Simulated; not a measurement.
**Na2CdO2: a trial structure relaxed**

Where does this trial cell of Na2CdO2 go when cell and atoms are let free?

Program: an electronic-structure code. Level of theory: DFT PBE, scalar-relativistic, plane waves, PAW. These are calculated values, not measurements.

1 further run of the same task is left out (it didn't finish).

### Step 1. The starting structure

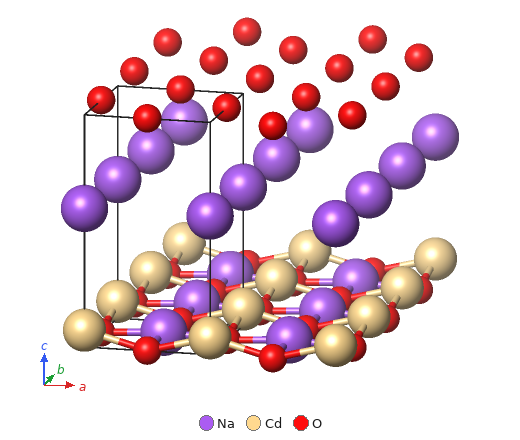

Start, viewed slightly off an axis; sodium purple, cadmium orange, oxygen red. 2×3×1 cells are drawn. Atoms on the faces are drawn again on the opposite ones.

Structure file:

```
Na Cd O
1.0
     3.57658    0.00000    0.00000
     0.00000    3.57658    0.00000
     0.00000    0.00000    6.56844
Na Cd O
2 1 2
Direct
  0.00000 0.00000 0.59725
  0.50000 0.50000 0.01829
  0.00000 0.00000 0.07277
  0.50000 0.00000 0.00138
  0.00000 0.50000 0.00138
```

The cell is invented: random cell by space group and Wyckoff sites (P4mm, No. 99). Lengths come from tabulated atomic sizes and are only a guess.

### Step 2. A first look at the guess

input.yaml

```yaml
crystal:
  lattice:
    - [3.57658439, 0.0, 0.0]
    - [0.0, 3.57658439, 0.0]
    - [0.0, 0.0, 6.56843507]
  atoms:
    - { symbol: Na, position: [0.0, 0.0, 0.5972534] }
    - { symbol: Na, position: [0.5, 0.5, 0.01828767] }
    - { symbol: Cd, position: [0.0, 0.0, 0.07277155] }
    - { symbol: O, position: [0.5, 0.0, 0.00137699] }
    - { symbol: O, position: [0.0, 0.5, 0.00137699] }
basis:
  ecutwfc: 420
kpoints:
  mp_grid: { grid: [6, 6, 4] }
hamiltonian:
  xc: pbe
scf:
  occupations: { method: gaussian, width: 0.1 }
  lower_state_search: "off"
output:
  forces: true
  stress: true
  eigenvalues: true
```

Started as:

```bash
> dft run input.yaml --threads 1 --pin off --max-ram 2560MiB --backend cpu --events-out ev --progress --plain --runs-dir out
```

What it wrote, cut to the lines that bear on the results:

```text
[...]
SCF converged after 9 iterations
Free energy (F): -12353.254262 eV
[...]
E sigma→0 (E₀):  -12353.247393 eV
Entropy (-TS):   -0.013736 eV (-2.747 meV/atom)
Fermi energy:    6.778228 eV
[...]
--- Forces (eV/Å), atoms counted from 1 ---
  atom   1  Na    -0.00000000     0.00000000     0.26597499
  atom   2  Na     0.00000000     0.00000000     0.48456072
  atom   3  Cd    -0.00000000     0.00000000     3.86605892
  atom   4  O     -0.00000000     0.00000000    -2.30827587
  atom   5  O      0.00000000     0.00000000    -2.30827587
[...]
--- Stress (GPa, compression-positive) ---
       83.585768       0.000000       0.000000
        0.000000      83.585768       0.000000
        0.000000       0.000000       3.206029
  P = ⅓ Tr σ = 56.7925 GPa (567.925 kbar)
--- Band table (eV; the first three rows and the last of 30) ---
[...]
```

Run time: 5.5 s. Hardware: 1 thread of Arm Neoverse V2, shared host; peak memory 0.32 GiB.

From the probe: pressure 56.8 GPa, largest force 3.87 eV/Å, gap on this mesh none (metal). A cheap, loose relaxation comes first.

### Step 3. Spin check on a coarse mesh

input.yaml: that of step 2 with these lines changed.

```diff
@@ -9,4 +9,4 @@
     - { symbol: Cd, position: [0.0, 0.0, 0.07277155] }
-    - { symbol: O, position: [0.5, 0.0, 0.00137699] }
-    - { symbol: O, position: [0.0, 0.5, 0.00137699] }
+    - { symbol: O, position: [0.5, 0.0, 0.00137699], spin: 1.0 }
+    - { symbol: O, position: [0.0, 0.5, 0.00137699], spin: 1.0 }
 basis:
@@ -24 +24,4 @@
   eigenvalues: true
+  populations: true
+magnetization:
+  spin_polarized: true
```

Started as:

```bash
> dft run input.yaml --threads 1 --pin off --max-ram 2560MiB --backend cpu --events-out ev --progress --plain --runs-dir out
```

What it wrote, cut to the lines that bear on the results:

```text
[...]
SCF converged after 19 iterations
Magnetization: -0.0000 μB (25.0000 up, 25.0000 down)
Absolute magnetization: 0.0000 μB (∫|ρ↑−ρ↓|, with the PAW one-centre terms)
Spin contamination: 0.0000 ħ² per cell (⟨S²⟩ above its minimum at these occupations)
[...]
        0.000000      83.586000       0.000000
        0.000000       0.000000       3.205464
  P = ⅓ Tr σ = 56.7925 GPa (567.925 kbar)
--- Band table (eV; the first three rows and the last of 60) ---
[...]
--- Löwdin populations: 5 sites ---
  site symbol       q [e]    m [muB]
     0     Na      8.7286    -0.0000
     1     Na      8.3034    -0.0000
     2     Cd     18.3114     0.0000
     3      O      7.1701     0.0000
     4      O      7.1701     0.0000
  spilling = 0.006329 (of n_electrons = 50.000000)
```

Wall time 26 s (1 thread of Arm Neoverse V2, shared host); peak memory 0.37 GiB.

Per atom:

```
atom  Löwdin electrons
 Na1              8.73
 Na2              8.30
 Cd3             18.31
  O4              7.17
  O5              7.17
```

The Löwdin counts miss 0.32 of the 50 electrons, which the atomic orbitals do not span, so they are no charges.

The same cell is solved with trial moments on O. The largest site moment that stays is 0.00 μB and the cell's total 0.00 μB. The workflow keeps spin only above 0.25 μB on a site, so the next run goes without spin.

(Part 1 of 3 ends here.)
